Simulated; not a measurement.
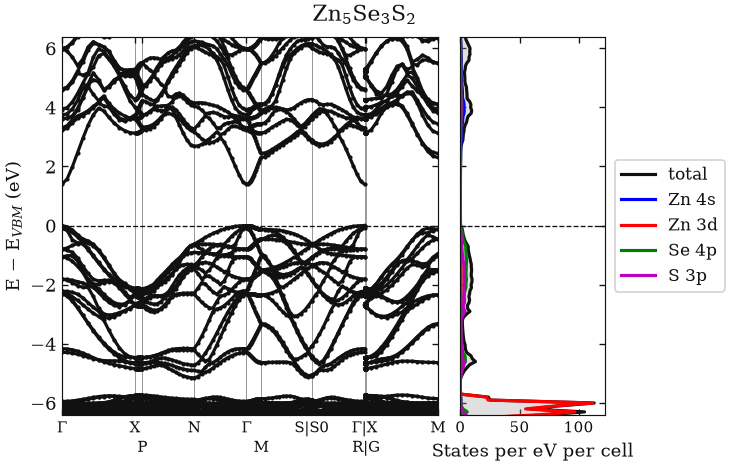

Band structure and density of states. Energies are counted from the top of the valence band. The partial curves are projected on Löwdin-orthogonalised atomic shells; they sum to less than the total at higher energies, where shells without a projector contribute.

The input:

```
crystal:
  lattice:
    - [-1.9864219, 1.9864219, 14.031842]
    - [1.9864219, -1.9864219, 14.031842]
    - [1.9864219, 1.9864219, -14.031842]
  atoms:
    - { symbol: Zn, position: [0.593522, 0.593522, 0.0] }
    - { symbol: Zn, position: [0.197789, 0.197789, 0.0] }
    - { symbol: Zn, position: [0.802211, 0.802211, 0.0] }
    - { symbol: Zn, position: [0.406478, 0.406478, 0.0] }
    - { symbol: Zn, position: [0.0, 0.0, 0.0] }
    - { symbol: Se, position: [0.145693, 0.645693, 0.5] }
    - { symbol: Se, position: [0.75, 0.25, 0.5] }
    - { symbol: Se, position: [0.354307, 0.854307, 0.5] }
    - { symbol: S, position: [0.953259, 0.453259, 0.5] }
    - { symbol: S, position: [0.546741, 0.046741, 0.5] }
basis:
  ecutwfc: 420
kpoints:
  mp_grid: { grid: [10, 10, 10] }
  band_path:
    path:
      - [[0.0, 0.0, 0.0], [0.0, 0.0, 0.5], [0.25, 0.25, 0.25], [0.0, 0.5, 0.0], [0.0, 0.0, 0.0], [0.5, 0.5, -0.5], [0.25501018, 0.74498982, -0.25501018]]
      - [[-0.25501018, 0.25501018, 0.25501018], [0.0, 0.0, 0.0]]
      - [[0.0, 0.0, 0.5], [-0.01002037, 0.01002037, 0.5]]
      - [[0.5, 0.5, -0.01002037], [0.5, 0.5, -0.5]]
    npoints: 14
hamiltonian:
  xc: pbe
scf:
  occupations: { method: gaussian, width: 0.02 }
  n_extra_bands: 25
output:
  forces: true
  stress: true
  eigenvalues: true
  populations: true
  dos: { projected: true, de: 0.02, nscf_kmesh: { grid: [15, 15, 15] } }
  bader: true
  write_density: true
  write_potential: true
  elf: true
  volumetric_format: npy
```

Launched with:
```bash
dft run input.yaml --threads 4 --pin off --max-ram 8192MiB --backend cpu --events-out ev --progress --plain --runs-dir out
```

### What does the band structure say about the gap?

The material is gapped. The gap along this path is 1.39 eV and direct: both edges lie at Γ.

### How many bands meet at the valence-band top?

Two bands meet at the valence-band top at Γ: it is doubly degenerate (spin aside). The next level lies only 0.10 eV lower.

### How wide is the upper valence band?

The upper group of valence states starts about 5.1 eV under the valence-band top, with a gap beneath it; it holds about 30 electrons a cell.

### Which states form the top of the valence band?

By projected weight, the top eV of the valence band is Se 4p (70 %) and S 3p (20 %).

The structure is an invented one, so it need not be a known or stable phase.

The PBE single point behind this (10 atoms in its input) took 3.5 min of wall time on 4 threads of Intel Xeon Platinum 8375C (Ice Lake), with a peak memory of 3.3 GiB. The host was shared with other jobs. The program was a development build.
